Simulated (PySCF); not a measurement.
# C₁₃H₁₁N: NMR shifts at several levels of theory, part 2 of 2

PySCF 2.14.0. Atoms count from 0. The steps go on from the part before.

**6. Nuclear shieldings: KT2/pcSseg-1**

The job: settings as JSON, then the geometry in Å.

```
{"job": {"kind": "nmr", "xc": "KT2", "basis": "pcSseg-1", "pop": false}, "charge": 0, "multiplicity": 1}
C      1.394830    -2.848350     1.749734
C      1.655737    -1.734808     1.336580
C      1.941003    -0.436633     0.854414
C      2.770375     0.551527     1.375523
C      2.694074     1.664116     0.509858
C      1.824162     1.327583    -0.510997
N      1.378756     0.058282    -0.306889
C      0.389511    -0.621211    -1.118684
C     -1.017117    -0.141686    -0.859538
C     -1.710713     0.590523    -1.825379
C     -3.003963     1.050097    -1.576592
C     -3.613307     0.782038    -0.353389
C     -2.926365     0.051439     0.617551
C     -1.637257    -0.409178     0.366723
H      1.180231    -3.834164     2.117663
H      3.362673     0.452431     2.281994
H      3.219801     2.610890     0.612756
H      1.481614     1.903666    -1.368086
H      0.649731    -0.480508    -2.178116
H      0.475562    -1.694914    -0.897877
H     -1.234259     0.801762    -2.787198
H     -3.535663     1.620611    -2.341817
H     -4.625825     1.141290    -0.154806
H     -3.401363    -0.163102     1.577827
H     -1.100068    -0.981608     1.127974
```

With the program's defaults for keys left out, this is: GIAO KT2/pcSseg-1 NMR shielding, non-relativistic, gas phase.

The program printed:

```text
coarse grid: 22000 points
cycle   1  E = -566.5008526671  dE =  2.134e+00  |g| = 6.495e-01  |ddm| = 5.190e+00
cycle   2  E = -566.3412254354  dE =  1.596e-01  |g| = 1.009e+00  |ddm| = 1.960e+00
cycle   3  E = -566.5945084532  dE = -2.533e-01  |g| = 3.196e-01  |ddm| = 1.375e+00
cycle   4  E = -566.6213775263  dE = -2.687e-02  |g| = 5.806e-02  |ddm| = 3.811e-01
cycle   5  E = -566.6218982936  dE = -5.208e-04  |g| = 3.573e-02  |ddm| = 1.056e-01
cycle   6  E = -566.6221904871  dE = -2.922e-04  |g| = 1.613e-02  |ddm| = 4.691e-02
cycle   7  E = -566.6222548245  dE = -6.434e-05  |g| = 6.317e-03  |ddm| = 1.782e-02
cycle   8  E = -566.6222642628  dE = -9.438e-06  |g| = 2.181e-03  |ddm| = 7.014e-03
final grid: 215792 points
cycle   9  E = -566.6118092039  dE = -4.639e-04  |g| = 1.762e-02  |ddm| = 2.257e-01
cycle  10  E = -566.6117293496  dE =  7.985e-05  |g| = 2.386e-02  |ddm| = 4.607e-02
cycle  11  E = -566.6118753919  dE = -1.460e-04  |g| = 7.819e-03  |ddm| = 3.500e-02
cycle  12  E = -566.6118933008  dE = -1.791e-05  |g| = 1.522e-03  |ddm| = 9.822e-03
cycle  13  E = -566.6118937465  dE = -4.458e-07  |g| = 7.677e-04  |ddm| = 2.068e-03
cycle  14  E = -566.6118938942  dE = -1.477e-07  |g| = 2.336e-04  |ddm| = 9.556e-04
cycle  15  E = -566.6118939043  dE = -1.002e-08  |g| = 1.133e-04  |ddm| = 2.798e-04
cycle  16  E = -566.6118939074  dE = -3.181e-09  |g| = 4.474e-05  |ddm| = 1.383e-04
cycle  17  E = -566.6118939080  dE = -5.475e-10  |g| = 6.274e-06  |ddm| = 4.327e-05
converged SCF energy = -566.6118939080

GIAO shielding tensors (ppm)
atom      isotropic    diamagn.    paramagn.     s11        s22        s33       span
  0 C      100.805     258.511    -157.706     31.563     76.836    194.016    162.453
  1 C      108.109     244.322    -136.213     17.760     24.389    282.177    264.417
  2 C       74.940     253.549    -178.609     20.960     81.852    122.009    101.049
  3 C       69.007     253.365    -184.357     -2.901     58.244    151.678    154.579
  4 C       77.350     257.107    -179.757      8.865     64.048    159.136    150.270
  5 C       66.620     251.336    -184.716      4.909     64.282    130.670    125.761
  6 N       66.265     332.720    -266.455    -13.537     48.966    163.367    176.904
  7 C      130.110     248.642    -118.532    110.236    131.013    149.081     38.845
  8 C       48.642     262.123    -213.481    -40.033     20.509    165.450    205.483
  9 C       60.762     251.505    -190.743    -34.442     60.693    156.036    190.478
 10 C       60.084     253.805    -193.721    -39.492     49.903    169.840    209.332
 11 C       60.107     254.319    -194.213    -40.855     48.655    172.521    213.375
 12 C       59.021     253.643    -194.622    -42.438     48.561    170.939    213.377
 13 C       57.990     253.308    -195.318    -37.372     43.719    167.624    204.995
 14 H       27.386      32.977      -5.592     23.454     24.072     34.631     11.177
 15 H       24.624      31.856      -7.232     21.937     24.478     27.456      5.519
 16 H       25.141      30.773      -5.632     22.417     24.984     28.022      5.605
 17 H       24.717      32.327      -7.609     20.492     25.689     27.972      7.480
 18 H       27.005      31.619      -4.614     23.007     26.136     31.873      8.866
 19 H       25.618      31.236      -5.618     22.065     25.631     29.158      7.093
 20 H       24.148      33.010      -8.862     20.874     23.338     28.231      7.357
 21 H       24.062      28.341      -4.278     20.581     24.980     26.625      6.044
 22 H       24.093      28.021      -3.928     20.714     25.423     26.142      5.428
 23 H       24.037      30.788      -6.751     20.285     24.559     27.267      6.982
 24 H       23.533      35.138     -11.605     17.936     23.163     29.500     11.564
```

Wall time 38 s (8 threads of AMD EPYC 7R43 (Zen 3), shared host).

This run: δ C8 134.6, C9 123.8, C10 123.7, C11 123.1, H20 7.34, H21 7.13 ppm (means over like atoms).

**7. Shielding tensors: HF/pcSseg-1**

Settings changed since step 6:

```diff
@@ -1,2 +1,2 @@
-{"job": {"kind": "nmr", "xc": "KT2", "basis": "pcSseg-1", "pop": false}, "charge": 0, "multiplicity": 1}
+{"job": {"kind": "nmr", "xc": "HF", "basis": "pcSseg-1", "pop": false}, "charge": 0, "multiplicity": 1}
 C      1.394830    -2.848350     1.749734
```

Level: GIAO HF/pcSseg-1 NMR shielding, non-relativistic, gas phase.

The program printed:

```text
final grid: 215792 points
cycle   1  E = -552.7831643274  dE =  4.503e+00  |g| = 6.877e-01  |ddm| = 4.961e+00
cycle   2  E = -552.9328236627  dE = -1.497e-01  |g| = 3.072e-01  |ddm| = 1.186e+00
cycle   3  E = -552.9525542770  dE = -1.973e-02  |g| = 1.587e-01  |ddm| = 5.004e-01
cycle   4  E = -552.9593214872  dE = -6.767e-03  |g| = 2.884e-02  |ddm| = 2.191e-01
cycle   5  E = -552.9595371196  dE = -2.156e-04  |g| = 7.726e-03  |ddm| = 3.511e-02
cycle   6  E = -552.9595588259  dE = -2.171e-05  |g| = 3.337e-03  |ddm| = 1.218e-02
cycle   7  E = -552.9595653812  dE = -6.555e-06  |g| = 1.514e-03  |ddm| = 5.655e-03
cycle   8  E = -552.9595676850  dE = -2.304e-06  |g| = 6.595e-04  |ddm| = 3.745e-03
cycle   9  E = -552.9595683079  dE = -6.229e-07  |g| = 2.781e-04  |ddm| = 2.243e-03
cycle  10  E = -552.9595683904  dE = -8.254e-08  |g| = 1.261e-04  |ddm| = 7.166e-04
cycle  11  E = -552.9595684102  dE = -1.979e-08  |g| = 6.242e-05  |ddm| = 3.507e-04
cycle  12  E = -552.9595684152  dE = -5.004e-09  |g| = 3.035e-05  |ddm| = 1.707e-04
cycle  13  E = -552.9595684166  dE = -1.375e-09  |g| = 1.517e-05  |ddm| = 1.022e-04
cycle  14  E = -552.9595684168  dE = -2.017e-10  |g| = 5.747e-06  |ddm| = 4.456e-05
converged SCF energy = -552.9595684168

GIAO shielding tensors (ppm)
atom      isotropic    diamagn.    paramagn.     s11        s22        s33       span
  0 C       95.777     264.031    -168.254     25.900     67.870    193.561    167.661
  1 C      118.816     251.871    -133.055     13.408     21.109    321.932    308.525
  2 C       70.804     246.736    -175.931    -12.804     85.823    139.394    152.198
  3 C       63.554     258.667    -195.113    -27.152     54.023    163.791    190.944
  4 C       77.698     261.605    -183.907     -4.473     66.324    171.244    175.717
  5 C       58.752     250.141    -191.389    -25.288     57.697    143.846    169.134
  6 N       76.396     332.364    -255.969    -19.686     54.850    194.022    213.708
  7 C      144.544     239.192     -94.648    128.229    145.219    160.183     31.953
  8 C       43.205     262.728    -219.523    -65.229     12.699    182.144    247.373
  9 C       56.087     252.529    -196.442    -57.899     55.720    170.441    228.340
 10 C       55.281     256.199    -200.918    -63.073     45.275    183.641    246.713
 11 C       55.406     256.417    -201.011    -63.022     44.182    185.059    248.081
 12 C       54.019     255.225    -201.206    -66.297     44.012    184.344    250.641
 13 C       52.973     252.457    -199.483    -61.512     39.194    181.239    242.751
 14 H       27.464      32.536      -5.071     23.233     23.860     35.299     12.066
 15 H       24.731      31.383      -6.652     21.372     24.522     28.298      6.926
 16 H       25.469      30.965      -5.497     21.947     25.268     29.191      7.244
 17 H       24.821      31.427      -6.607     19.963     26.042     28.457      8.493
 18 H       27.540      32.347      -4.807     22.967     26.324     33.329     10.362
 19 H       26.377      31.206      -4.829     22.348     26.178     30.604      8.255
 20 H       24.226      32.901      -8.675     20.237     23.558     28.884      8.647
 21 H       24.203      28.765      -4.562     20.151     25.424     27.034      6.882
 22 H       24.263      28.343      -4.080     20.251     25.950     26.588      6.337
 23 H       24.194      30.951      -6.757     19.855     24.931     27.797      7.942
 24 H       23.688      34.385     -10.697     17.446     23.459     30.160     12.714
```

Run time: 36 s. Hardware: 8 threads of AMD EPYC 7R43 (Zen 3), shared host.

In short: δ C8 147.6, C9 136.3, C10 136.2, C11 135.4, H20 7.73, H21 7.49 ppm (means over like atoms).

**8. Side by side: NMR shifts**

Shifts (ppm) of some atoms, chosen among heavy atoms and hydrogens apart, with basis size and wall time:

```
             run     C8     C5     C3    C0   H17   H14     N6  functions  time
   PBE0/pcSseg-1  144.6  126.3  124.5  91.1  6.57  3.65  203.6        293  53 s
    PBE/pcSseg-1  142.4  122.7  121.7  88.2  6.43  3.52  207.9        293  36 s
wB97X-D/pcSseg-1  146.0  127.9  125.7  91.3  6.60  3.61  201.2        293  70 s
    KT2/pcSseg-1  134.6  116.6  114.2  82.4  6.46  3.79  198.0        293  38 s
     HF/pcSseg-1  147.6  132.1  127.3  95.1  6.87  4.22  189.3        293  36 s
```

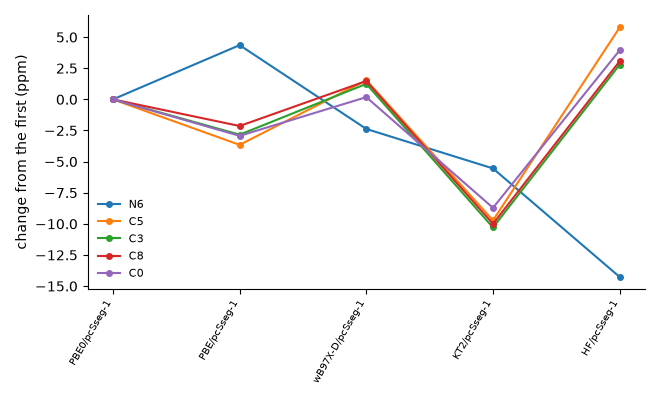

How five of the tabulated atoms move from run to run.

**9. Outcome**

This closing draws on all 2 parts.

| quantity | value |
| --- | --- |
| point group | C1 |
| rotational constants (main isotopes) | 1.24, 0.48, 0.40 GHz |
| 13C shifts against TMS (PBE0/pcSseg-1, means over atoms taken as alike) | 144.6, 134.5, 134.2, 133.7, 126.3, 124.5, 116.9, 114.6, 91.1, 80.4, 52.2 ppm |
| 1H shifts against TMS (PBE0/pcSseg-1, means over atoms taken as alike) | 7.64, 7.44, 7.39, 6.75, 6.57, 6.19, 4.84, 3.65 ppm |
| 15N shifts against NH3 (PBE0/pcSseg-1) | 203.6 ppm |
| range of the shift of N6 | 189.3 to 207.9 ppm |

What this shows: Single values in the summary come from the first run of each kind that ended normally (PBE0/pcSseg-1), which need not be the best level. Relaxing lowered the energy by 0.102 eV in 10 steps; the close pair that moved most is C0–H14, from 1.049 to 1.074 Å. No frequency check was run at this level, so the end point may be a saddle. At PBE0/pcSseg-1: Shielding is most anisotropic at C1 (span 287 ppm, paramagnetic term -143 ppm). NICS(1)zz of -27 ppm above the planar ring from C2 marks a diatropic (aromatic) ring current. NICS(1)zz of -28 ppm above the planar ring from C8 marks a diatropic (aromatic) ring current. Across the 5 runs the shift of N6 moves most, between 189.3 (HF/pcSseg-1) and 207.9 ppm (PBE/pcSseg-1).
